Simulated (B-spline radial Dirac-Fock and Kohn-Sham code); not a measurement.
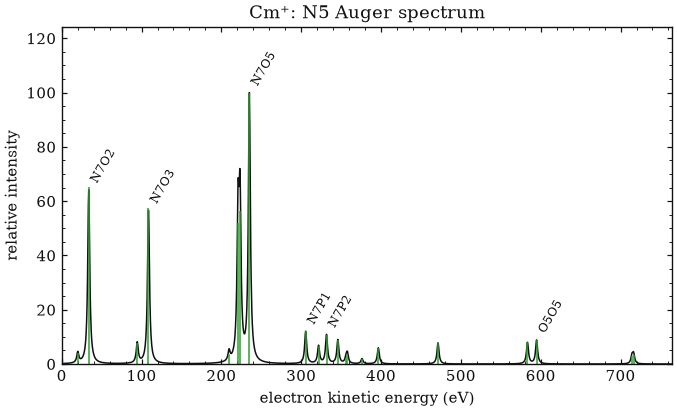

Auger and Coster–Kronig groups that fill an N5 (4d5/2) hole, broadened by 3.0 eV full width. Kinetic energies count from the vacuum level; very weak lines are left out. The figure is for the ion Cm⁺, configuration [Rn] 5f6 6d1 7s2, which is not the ground configuration. The calculation used independent-particle Coulomb rates on relativistic LDA orbitals, configuration-average energies from Dirac–Fock (a B-spline radial code). Widths ruled by Coster–Kronig decay come out up to twice the measured ones in this model.

**Which group is strongest?**

N5-N7O5 at 235.0 eV, 22 % of the non-radiative width.

**How wide is the N5 level from this decay?**

The non-radiative width is 6.48 eV.
